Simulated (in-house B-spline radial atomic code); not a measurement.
# Cs³⁵⁺: binding energies from hole states

Wanted: ΔSCF binding energies of Cs³⁵⁺.

Method: Dirac-Hartree-Fock, average of configuration, Fermi nucleus, basis-set limit. Code: in-house B-spline radial atomic code version 1.

**1. Starting point**

* element: caesium (Z = 55)
* charge: +35
* electrons: 20
* configuration: [Ar] 3d2
* Hamiltonian: Dirac-Coulomb
* nucleus: Fermi, rms radius 4.804 fm

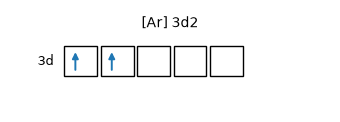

Occupation of the outer shells (arrows by Hund's rule).

The boxes draw the filling by Hund's rule, which heavy ions in jj coupling don't follow; these runs average over all states of the configuration.

Settings, as recorded:

```ini
Z = 55
electrons = 20.0
configuration = [Ar] 3d2
hamiltonian = dirac
method = hf
spin_polarised = False
nucleus = fermi
rms_radius = 4.8041
mass_number = 133
atomic_mass = 132.905451958
speed_of_light = 137.035999084
```

From the earlier run of the reference: total energy -6865.038635 hartree. Levels, eight at most:

```tsv
orbital	occupation	energy (eV)	<r> (bohr)
2s1/2	2	-7535.51	0.1105
2p1/2	2	-7191.49	0.09316
2p3/2	4	-6832.66	0.09882
3s1/2	2	-2736.43	0.2773
3p1/2	2	-2595.60	0.2653
3p3/2	4	-2512.24	0.2744
3d3/2	0.8	-2327.95	0.2398
3d5/2	1.2	-2309.31	0.2426
```

**2. The 1s hole**

Changes to the settings of step 1:

```diff
@@ -1,4 +1,4 @@
 Z = 55
-electrons = 20.0
-configuration = [Ar] 3d2
+electrons = 19.0
+configuration = 1s1 2s2 2p6 3s2 3p6 3d2
 hamiltonian = dirac
```

Results of the run (chosen fields of its result record, rounded):

```text
{
  "status": "converged",
  "scf [iteration, energy, orbital gradient]": [
    [1, -5420.66276666, 7.97],
    [2, -5469.51557512, 0.546],
    [3, -5469.8149968, 0.251],
    [4, -5469.87745346, 0.115],
    [5, -5469.89384442, 0.00946],
    [6, -5469.89396467, 4.36e-05],
    [7, -5469.89396467, 1.22e-06],
    [8, -5469.89396467, 5.52e-08]
  ],
  "energy [hartree]": {"total": -5469.89396467, "kinetic": 5842.96769423, "nuclear": -12201.5682942, "coulomb": 976.298732314, "exact_exchange": -87.5920970138},
  "breit [hartree]": {"gaunt": 2.805741, "retardation": -0.3616461, "frequency_dependence": -0.03847934},
  "qed [hartree]": {"self_energy": 2.785791, "uehling": -0.3823147, "wichmann_kroll": 0.009341268},
  "recoil [hartree]": 0.01772428,
  "total_with_corrections [hartree]": -5465.05780717,
  "orbitals [hartree, bohr; first row names the columns]": [
    ["name", "occ", "eps", "<r>"],
    ["1s1/2", 1.0, -1430.1547, 0.026021],
    ["2s1/2", 2.0, -286.80316, 0.10908],
    ["2p1/2", 2.0, -276.05229, 0.0914],
    ["2p3/2", 4.0, -262.02453, 0.097079],
    ["3s1/2", 2.0, -104.98338, 0.27264],
    ["3p1/2", 2.0, -100.17264, 0.25952],
    ["3p3/2", 4.0, -96.893799, 0.26863],
    ["3d3/2", 0.8, -90.118367, 0.23408],
    ["3d5/2", 1.2, -89.368103, 0.23692]
  ],
  "sum_r [bohr^k]": {"-1": 221.8496, "1": 3.425719, "2": 0.8820837},
  "energy_minus_base [hartree]": 1395.14467,
  "energy_minus_base_with_corrections [hartree]": 1390.2749
}
```

Wall time 0.37 s (1 thread, shared host).

energy_minus_base is the energy less that of the reference run.

**3. The 2s hole**

Changes to the settings of step 2:

```diff
@@ -2,3 +2,3 @@
 electrons = 19.0
-configuration = 1s1 2s2 2p6 3s2 3p6 3d2
+configuration = 1s2 2s1 2p6 3s2 3p6 3d2
 hamiltonian = dirac
```

Results of the run:

```text
{
  "status": "converged",
  "scf [iteration, energy, orbital gradient]": [
    [1, -6549.62817256, 6.37],
    [2, -6588.20912842, 0.598],
    [3, -6588.41202225, 0.275],
    [4, -6588.4549012, 0.126],
    [5, -6588.46635642, 0.0103],
    [6, -6588.46642889, 4.74e-05],
    [7, -6588.46642889, 9.71e-07],
    [8, -6588.46642889, 4.39e-08]
  ],
  "energy [hartree]": {"total": -6588.46642889, "kinetic": 7054.06154245, "nuclear": -14586.8190469, "coulomb": 1056.40134286, "exact_exchange": -112.110267297},
  "breit [hartree]": {"gaunt": 5.986275, "retardation": -0.6015516, "frequency_dependence": -0.07395065},
  "qed [hartree]": {"self_energy": 4.441756, "uehling": -0.6271556, "wichmann_kroll": 0.01533231},
  "recoil [hartree]": 0.01954917,
  "total_with_corrections [hartree]": -6579.30617383,
  "orbitals [hartree, bohr; first row names the columns]": [
    ["name", "occ", "eps", "<r>"],
    ["1s1/2", 2.0, -1406.2318, 0.026103],
    ["2s1/2", 1.0, -284.41528, 0.11038],
    ["2p1/2", 2.0, -271.51937, 0.09255],
    ["2p3/2", 4.0, -258.13646, 0.098161],
    ["3s1/2", 2.0, -104.33814, 0.27389],
    ["3p1/2", 2.0, -99.460602, 0.2614],
    ["3p3/2", 4.0, -96.2893, 0.27033],
    ["3d3/2", 0.8, -89.917788, 0.23503],
    ["3d5/2", 1.2, -89.185855, 0.23782]
  ],
  "sum_r [bohr^k]": {"-1": 265.2196, "1": 3.365632, "2": 0.8800077},
  "energy_minus_base [hartree]": 276.572206,
  "energy_minus_base_with_corrections [hartree]": 276.026536
}
```

Run time: 0.39 s. Hardware: 1 thread, shared host.

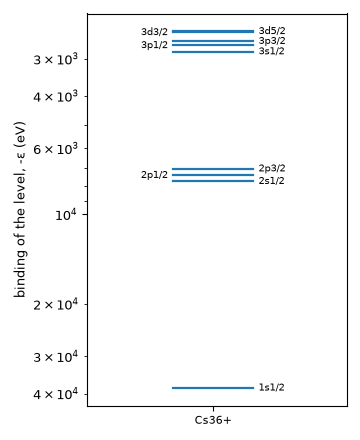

Orbital energies of this run on a logarithmic scale.

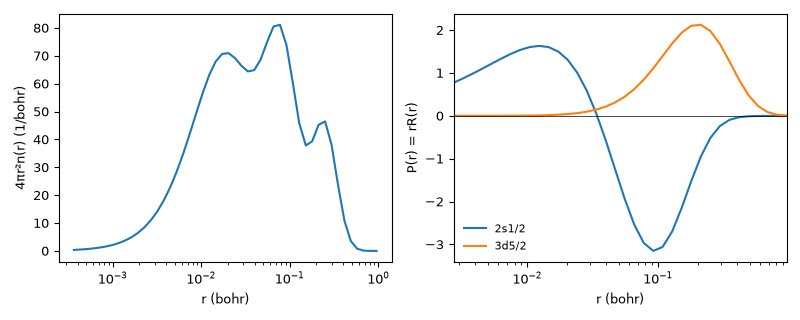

Radial density (left) and the radial functions of 2s1/2, 3d5/2 (right).

On the record's full grid the radial density has clear maxima near r = 0.020, 0.078, 0.25 bohr.

**4. The 2p1/2 hole**

In configurations, a minus sign after the shell means j = l − 1/2 and a plus sign j = l + 1/2; the count of electrons follows.

Changes to the settings of step 3:

```diff
@@ -2,3 +2,3 @@
 electrons = 19.0
-configuration = 1s2 2s1 2p6 3s2 3p6 3d2
+configuration = 1s2 2s2 2p-1 2p+4 3s2 3p6 3d2
 hamiltonian = dirac
```

Results of the run:

```text
{
  "status": "converged",
  "scf [iteration, energy, orbital gradient]": [
    [1, -6561.55986224, 7.45],
    [2, -6600.94706744, 0.635],
    [3, -6601.14413531, 0.293],
    [4, -6601.18592208, 0.135],
    [5, -6601.19714211, 0.0102],
    [6, -6601.1972099, 5.38e-05],
    [7, -6601.19720991, 9.39e-07],
    [8, -6601.19720991, 4.6e-08]
  ],
  "energy [hartree]": {"total": -6601.19720991, "kinetic": 7069.83112045, "nuclear": -14604.4242712, "coulomb": 1045.87524406, "exact_exchange": -112.479303244},
  "breit [hartree]": {"gaunt": 5.750894, "retardation": -0.5650056, "frequency_dependence": -0.07150936},
  "qed [hartree]": {"self_energy": 4.700559, "uehling": -0.6608667, "wichmann_kroll": 0.01614001},
  "recoil [hartree]": 0.02038299,
  "total_with_corrections [hartree]": -6592.00661556,
  "orbitals [hartree, bohr; first row names the columns]": [
    ["name", "occ", "eps", "<r>"],
    ["1s1/2", 2.0, -1408.0907, 0.026082],
    ["2s1/2", 2.0, -284.16293, 0.10989],
    ["2p1/2", 1.0, -273.21524, 0.092921],
    ["2p3/2", 4.0, -259.33785, 0.097964],
    ["3s1/2", 2.0, -104.53815, 0.27375],
    ["3p1/2", 2.0, -99.426634, 0.26099],
    ["3p3/2", 4.0, -96.432259, 0.26994],
    ["3d3/2", 0.8, -89.877012, 0.23511],
    ["3d5/2", 1.2, -89.306001, 0.23736]
  ],
  "sum_r [bohr^k]": {"-1": 265.54, "1": 3.378877, "2": 0.8817234},
  "energy_minus_base [hartree]": 263.841425,
  "energy_minus_base_with_corrections [hartree]": 263.326094
}
```

Run time: 0.36 s. Hardware: 1 thread, shared host.

**5. The 2p3/2 hole**

Changes to the settings of step 4:

```diff
@@ -2,3 +2,3 @@
 electrons = 19.0
-configuration = 1s2 2s2 2p-1 2p+4 3s2 3p6 3d2
+configuration = 1s2 2s2 2p-2 2p+3 3s2 3p6 3d2
 hamiltonian = dirac
```

Results of the run:

```text
{
  "status": "converged",
  "scf [iteration, energy, orbital gradient]": [
    [1, -6575.49747779, 7.42],
    [2, -6614.10087458, 0.593],
    [3, -6614.29659811, 0.273],
    [4, -6614.33804441, 0.126],
    [5, -6614.34913678, 0.00983],
    [6, -6614.34920645, 5.2e-05],
    [7, -6614.34920646, 9.01e-07],
    [8, -6614.34920646, 4.7e-08]
  ],
  "energy [hartree]": {"total": -6614.34920646, "kinetic": 7112.08028192, "nuclear": -14663.1808757, "coulomb": 1049.79332497, "exact_exchange": -113.041937627},
  "breit [hartree]": {"gaunt": 5.918977, "retardation": -0.5648051, "frequency_dependence": -0.05751943},
  "qed [hartree]": {"self_energy": 4.678004, "uehling": -0.6620338, "wichmann_kroll": 0.01617169},
  "recoil [hartree]": 0.02028609,
  "total_with_corrections [hartree]": -6605.00012609,
  "orbitals [hartree, bohr; first row names the columns]": [
    ["name", "occ", "eps", "<r>"],
    ["1s1/2", 2.0, -1407.2646, 0.026086],
    ["2s1/2", 2.0, -283.96477, 0.10993],
    ["2p1/2", 2.0, -272.52065, 0.092437],
    ["2p3/2", 3.0, -259.2253, 0.098599],
    ["3s1/2", 2.0, -104.50624, 0.27384],
    ["3p1/2", 2.0, -99.570739, 0.26111],
    ["3p3/2", 4.0, -96.311578, 0.26975],
    ["3d3/2", 0.8, -90.006094, 0.23471],
    ["3d5/2", 1.2, -89.180656, 0.23779]
  ],
  "sum_r [bohr^k]": {"-1": 266.6083, "1": 3.374706, "2": 0.8812619},
  "energy_minus_base [hartree]": 250.689429,
  "energy_minus_base_with_corrections [hartree]": 250.332583
}
```

Wall time 0.37 s (1 thread, shared host).

**6. The 3s hole**

Changes to the settings of step 5:

```diff
@@ -2,3 +2,3 @@
 electrons = 19.0
-configuration = 1s2 2s2 2p-2 2p+3 3s2 3p6 3d2
+configuration = 1s2 2s2 2p6 3s1 3p6 3d2
 hamiltonian = dirac
```

Results of the run:

```text
{
  "status": "converged",
  "scf [iteration, energy, orbital gradient]": [
    [1, -6727.88774538, 8.42],
    [2, -6764.23450571, 0.509],
    [3, -6764.46379979, 0.23],
    [4, -6764.51144289, 0.104],
    [5, -6764.52385596, 0.0103],
    [6, -6764.52395276, 2.82e-05],
    [7, -6764.52395276, 3.49e-07]
  ],
  "energy [hartree]": {"total": -6764.52395276, "kinetic": 7254.07087269, "nuclear": -15006.1714386, "coulomb": 1107.63812694, "exact_exchange": -120.061513769},
  "breit [hartree]": {"gaunt": 6.264018, "retardation": -0.6192977, "frequency_dependence": -0.07200321},
  "qed [hartree]": {"self_energy": 4.626964, "uehling": -0.6525331, "wichmann_kroll": 0.01594504},
  "recoil [hartree]": 0.02010523,
  "total_with_corrections [hartree]": -6754.94075526,
  "orbitals [hartree, bohr; first row names the columns]": [
    ["name", "occ", "eps", "<r>"],
    ["1s1/2", 2.0, -1400.8083, 0.026102],
    ["2s1/2", 2.0, -280.67697, 0.11056],
    ["2p1/2", 2.0, -268.23347, 0.093061],
    ["2p3/2", 4.0, -255.01585, 0.098707],
    ["3s1/2", 1.0, -103.71791, 0.27565],
    ["3p1/2", 2.0, -98.251645, 0.26362],
    ["3p3/2", 4.0, -95.139086, 0.27265],
    ["3d3/2", 0.8, -88.754185, 0.23783],
    ["3d5/2", 1.2, -88.054679, 0.24059]
  ],
  "sum_r [bohr^k]": {"-1": 272.8444, "1": 3.226703, "2": 0.8221592},
  "energy_minus_base [hartree]": 100.514682,
  "energy_minus_base_with_corrections [hartree]": 100.391954
}
```

Wall time 0.34 s (1 thread, shared host).

**7. The 3p1/2 hole**

Changes to the settings of step 6:

```diff
@@ -2,3 +2,3 @@
 electrons = 19.0
-configuration = 1s2 2s2 2p6 3s1 3p6 3d2
+configuration = 1s2 2s2 2p6 3s2 3p-1 3p+4 3d2
 hamiltonian = dirac
```

Results of the run:

```text
{
  "status": "converged",
  "scf [iteration, energy, orbital gradient]": [
    [1, -6732.82278235, 7.31],
    [2, -6769.42575749, 0.517],
    [3, -6769.64928235, 0.237],
    [4, -6769.695899, 0.109],
    [5, -6769.70810083, 0.00911],
    [6, -6769.70819339, 4.4e-05],
    [7, -6769.70819339, 7.13e-07],
    [8, -6769.70819339, 1.91e-08]
  ],
  "energy [hartree]": {"total": -6769.70819339, "kinetic": 7260.21135195, "nuclear": -15013.890654, "coulomb": 1104.68135275, "exact_exchange": -120.710244118},
  "breit [hartree]": {"gaunt": 6.210156, "retardation": -0.6100699, "frequency_dependence": -0.07178785},
  "qed [hartree]": {"self_energy": 4.689172, "uehling": -0.6604786, "wichmann_kroll": 0.01613492},
  "recoil [hartree]": 0.02037674,
  "total_with_corrections [hartree]": -6760.1146896,
  "orbitals [hartree, bohr; first row names the columns]": [
    ["name", "occ", "eps", "<r>"],
    ["1s1/2", 2.0, -1401.1615, 0.026099],
    ["2s1/2", 2.0, -280.97254, 0.1104],
    ["2p1/2", 2.0, -268.28801, 0.093171],
    ["2p3/2", 4.0, -255.24973, 0.098671],
    ["3s1/2", 2.0, -103.42637, 0.27584],
    ["3p1/2", 1.0, -98.684067, 0.26326],
    ["3p3/2", 4.0, -95.399637, 0.27244],
    ["3d3/2", 0.8, -88.666711, 0.23758],
    ["3d5/2", 1.2, -88.187794, 0.24046]
  ],
  "sum_r [bohr^k]": {"-1": 272.9848, "1": 3.237346, "2": 0.8275898},
  "energy_minus_base [hartree]": 95.3304417,
  "energy_minus_base_with_corrections [hartree]": 95.21802
}
```

Wall time 0.37 s (1 thread, shared host).

**8. The 3p3/2 hole**

Changes to the settings of step 7:

```diff
@@ -2,3 +2,3 @@
 electrons = 19.0
-configuration = 1s2 2s2 2p6 3s2 3p-1 3p+4 3d2
+configuration = 1s2 2s2 2p6 3s2 3p-2 3p+3 3d2
 hamiltonian = dirac
```

Results of the run:

```text
{
  "status": "converged",
  "scf [iteration, energy, orbital gradient]": [
    [1, -6735.89804336, 7.79],
    [2, -6772.48466667, 0.476],
    [3, -6772.7072498, 0.217],
    [4, -6772.75369569, 0.0992],
    [5, -6772.7658594, 0.00913],
    [6, -6772.76595118, 5.27e-05],
    [7, -6772.76595118, 7.67e-07],
    [8, -6772.76595118, 2.77e-08]
  ],
  "energy [hartree]": {"total": -6772.76595118, "kinetic": 7270.0496231, "nuclear": -15028.5005872, "coulomb": 1106.55722297, "exact_exchange": -120.872210054},
  "breit [hartree]": {"gaunt": 6.248275, "retardation": -0.6098985, "frequency_dependence": -0.06815068},
  "qed [hartree]": {"self_energy": 4.684206, "uehling": -0.6607977, "wichmann_kroll": 0.01614351},
  "recoil [hartree]": 0.02034296,
  "total_with_corrections [hartree]": -6763.13583093,
  "orbitals [hartree, bohr; first row names the columns]": [
    ["name", "occ", "eps", "<r>"],
    ["1s1/2", 2.0, -1400.9503, 0.0261],
    ["2s1/2", 2.0, -280.86425, 0.11042],
    ["2p1/2", 2.0, -268.36017, 0.093037],
    ["2p3/2", 4.0, -255.04705, 0.098813],
    ["3s1/2", 2.0, -103.37675, 0.27589],
    ["3p1/2", 2.0, -98.462011, 0.26354],
    ["3p3/2", 3.0, -95.405365, 0.27238],
    ["3d3/2", 0.8, -88.80726, 0.2378],
    ["3d5/2", 1.2, -88.003223, 0.24048]
  ],
  "sum_r [bohr^k]": {"-1": 273.2505, "1": 3.22917, "2": 0.822676},
  "energy_minus_base [hartree]": 92.2726839,
  "energy_minus_base_with_corrections [hartree]": 92.1968786
}
```

It took 0.36 s on 1 thread, shared host.

**9. The 3d hole**

Changes to the settings of step 8:

```diff
@@ -2,3 +2,3 @@
 electrons = 19.0
-configuration = 1s2 2s2 2p6 3s2 3p-2 3p+3 3d2
+configuration = 1s2 2s2 2p6 3s2 3p6 3d1
 hamiltonian = dirac
```

Results of the run:

```text
{
  "status": "converged",
  "scf [iteration, energy, orbital gradient]": [
    [1, -6744.82378412, 7.1],
    [2, -6779.77137522, 0.353],
    [3, -6779.92622415, 0.164],
    [4, -6779.95939695, 0.0766],
    [5, -6779.96842653, 0.00528],
    [6, -6779.96847466, 3.91e-05],
    [7, -6779.96847466, 5.94e-07],
    [8, -6779.96847466, 3.9e-08]
  ],
  "energy [hartree]": {"total": -6779.96847466, "kinetic": 7278.49152059, "nuclear": -15039.7219689, "coulomb": 1105.30344618, "exact_exchange": -124.041472552},
  "breit [hartree]": {"gaunt": 6.298945, "retardation": -0.6179815, "frequency_dependence": -0.07137898},
  "qed [hartree]": {"self_energy": 4.69038, "uehling": -0.6607984, "wichmann_kroll": 0.01614426},
  "recoil [hartree]": 0.02044765,
  "total_with_corrections [hartree]": -6770.29271682,
  "orbitals [hartree, bohr; first row names the columns]": [
    ["name", "occ", "eps", "<r>"],
    ["1s1/2", 2.0, -1400.8999, 0.026103],
    ["2s1/2", 2.0, -281.22644, 0.11042],
    ["2p1/2", 2.0, -268.63529, 0.093043],
    ["2p3/2", 4.0, -255.42679, 0.098681],
    ["3s1/2", 2.0, -103.75694, 0.27548],
    ["3p1/2", 2.0, -98.625838, 0.26326],
    ["3p3/2", 4.0, -95.509179, 0.27222],
    ["3d3/2", 0.4, -89.094837, 0.23728],
    ["3d5/2", 0.6, -88.393302, 0.24003]
  ],
  "sum_r [bohr^k]": {"-1": 273.4545, "1": 3.259131, "2": 0.840091},
  "energy_minus_base [hartree]": 85.0701605,
  "energy_minus_base_with_corrections [hartree]": 85.0399928
}
```

Run time: 0.35 s. Hardware: 1 thread, shared host.

**10. What the holes cost**

| hole | ΔSCF (eV) | with Breit, QED, recoil (eV) | −ε of the parent (eV) | −ε less ΔSCF (eV) |
| --- | --- | --- | --- | --- |
| 1s | 37963.8 | 37831.3 | 37998.8 | 34.98 |
| 2s | 7525.91 | 7511.06 | 7535.51 | 9.60 |
| 2p1/2 | 7179.49 | 7165.47 | 7191.49 | 12.00 |
| 2p3/2 | 6821.61 | 6811.90 | 6832.66 | 11.05 |
| 3s | 2735.14 | 2731.80 | 2736.43 | 1.28 |
| 3p1/2 | 2594.07 | 2591.01 | 2595.60 | 1.52 |
| 3p3/2 | 2510.87 | 2508.80 | 2512.24 | 1.38 |
| 3d | 2314.88 | 2314.06 | - | - |

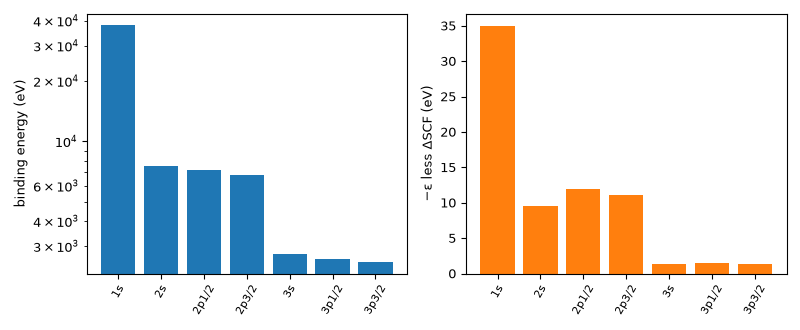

Binding energies (left) and their distance from the parent's orbital energies (right).

What this shows: Every ΔSCF value lies below −ε, since the other electrons relax into the hole: by 35.0 eV for 1s and 1.38 eV for 3p3/2. The difference of the 1s and 2p3/2 holes gives a Kα1 line at 31019.4 eV for this charge state (with Breit, QED and recoil). The spin-orbit splitting of the 2p hole is 353.57 eV with those corrections. A dash stands where an open shell is averaged over j, so that no single parent level belongs to the hole. Values are for the free ion, measured from the vacuum level.
